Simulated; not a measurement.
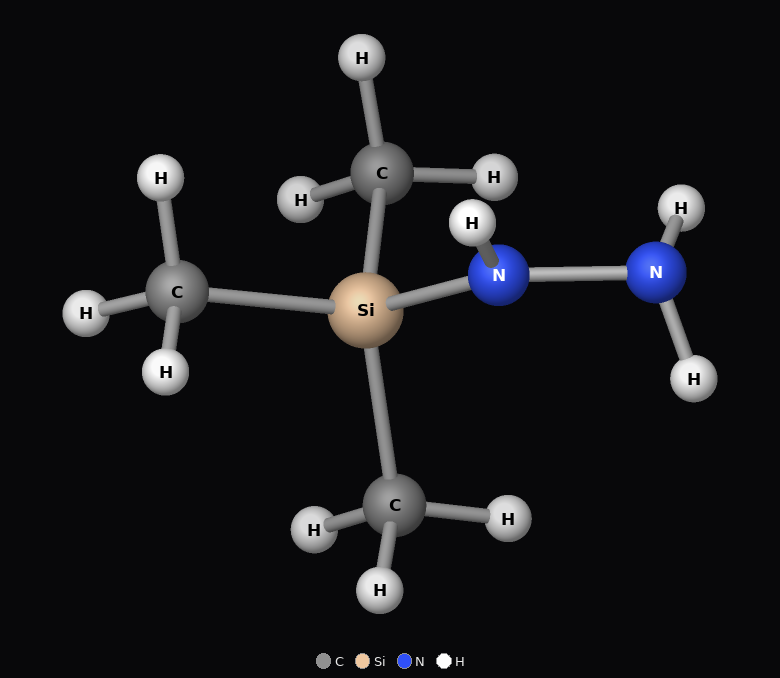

The structure as it stands in the input.

Input:

```yaml
crystal:
  periodic: [false, false, false]
  atoms:
    - {symbol: C, position_ang: [-0.851994, -1.634802, 0.001968]}
    - {symbol: Si, position_ang: [0.226244, -0.099848, -0.061125]}
    - {symbol: C, position_ang: [2.032689, -0.565469, 0.050918]}
    - {symbol: C, position_ang: [-0.149965, 0.803286, -1.657531]}
    - {symbol: N, position_ang: [-0.081442, 0.950799, 1.275916]}
    - {symbol: N, position_ang: [-1.348142, 1.487489, 1.582977]}
    - {symbol: H, position_ang: [-1.915792, -1.378609, 0.006622]}
    - {symbol: H, position_ang: [-0.679731, -2.272775, -0.869735]}
    - {symbol: H, position_ang: [-0.646332, -2.225535, 0.898435]}
    - {symbol: H, position_ang: [2.672293, 0.319154, 0.000444]}
    - {symbol: H, position_ang: [2.312269, -1.227372, -0.772979]}
    - {symbol: H, position_ang: [2.251096, -1.091504, 0.984159]}
    - {symbol: H, position_ang: [0.492798, 1.679465, -1.772752]}
    - {symbol: H, position_ang: [-1.189447, 1.143063, -1.685261]}
    - {symbol: H, position_ang: [0.000780, 0.152793, -2.523570]}
    - {symbol: H, position_ang: [0.536382, 1.006226, 2.067768]}
    - {symbol: H, position_ang: [-1.600588, 2.187755, 0.896273]}
    - {symbol: H, position_ang: [-2.061118, 0.765905, 1.577483]}
basis:
  gaussian: {orbitals: "6-31G*"}
hamiltonian: {xc: {name: BLYP}}
md: {timestep: 2 fs, n_steps: 30, ensemble: nvt_langevin, temperature: 300, initial_velocities: maxwell_boltzmann, friction: 0.01, seed: 968}
```

It was started with:

```sh
dft run in.yaml --threads 4 --pin off --events-out ev --progress --plain --max-ram 11315MiB
```

Output (its end):

```
mean field -14159.98383928 eV, -520.3698081116 hartree, gradient 4.4e-5 eV, S^2 0.000000; 1 other end points of the search recorded, 0 dependent functions left out
the calculation of the forces begins
reference -14159.98417279 eV, -520.3698203679 hartree; 29, 29 occupied and 89, 89 virtual orbitals, 1603 factors
md step    30: t =    60.00 fs  T =   204.9 K  F+E_penalty+E_count = -14159.98383928 eV  E_kin = 0.476783 eV  (31 SCF iters)
Total energy: -14159.98417279 eV, -520.3698203679 hartree
Atom 0 at    -0.847176    -1.704118     0.336840 Å, force    -1.079102    -0.764433     0.434248 eV/Å
Atom 1 at     0.133044    -0.104044     0.051726 Å, force     0.630130    -0.555677    -0.297852 eV/Å
Atom 2 at     2.008186    -0.449266    -0.091973 Å, force    -0.052126    -2.825189     0.561978 eV/Å
Atom 3 at    -0.308933     0.808436    -1.508359 Å, force    -0.910968     1.274730    -2.068336 eV/Å
Atom 4 at    -0.171824     0.989201     1.358626 Å, force     0.911609    -0.098430     1.027003 eV/Å
Atom 5 at    -1.516029     1.401763     1.523739 Å, force    -0.760123    -0.058131     1.437337 eV/Å
Atom 6 at    -1.978285    -1.546632     0.609330 Å, force     1.714263    -0.160375    -0.627063 eV/Å
Atom 7 at    -0.778711    -2.312977    -0.602064 Å, force    -0.300449     0.039432     0.526829 eV/Å
Atom 8 at    -0.424316    -2.323599     1.191503 Å, force    -0.235058     0.518754    -0.761962 eV/Å
Atom 9 at     2.650321     0.371442    -0.322278 Å, force     0.469482     1.071612    -0.277001 eV/Å
Atom 10 at     2.246471    -1.288265    -0.837924 Å, force    -0.471177     0.972350     0.409175 eV/Å
Atom 11 at     2.395427    -0.924517     0.853536 Å, force    -0.177336     0.472971    -0.252663 eV/Å
Atom 12 at     0.590160     1.390682    -1.852084 Å, force    -0.247207    -0.611172     0.057556 eV/Å
Atom 13 at    -1.030443     1.657620    -1.334243 Å, force     0.101306    -0.676069     0.130420 eV/Å
Atom 14 at    -0.740115     0.265764    -2.433737 Å, force     0.686820     0.385590     1.252182 eV/Å
Atom 15 at     0.368607     0.864192     2.260646 Å, force    -0.970005     0.340691    -0.825781 eV/Å
Atom 16 at    -1.716626     2.168443     0.908603 Å, force    -0.192887     0.559527    -0.559052 eV/Å
Atom 17 at    -2.282560     0.690215     1.470742 Å, force     0.882827     0.113819    -0.167019 eV/Å
Dipole moment:    -0.055121    -0.138661    -0.102256 e Å
```

The calculation finished and met its thresholds.
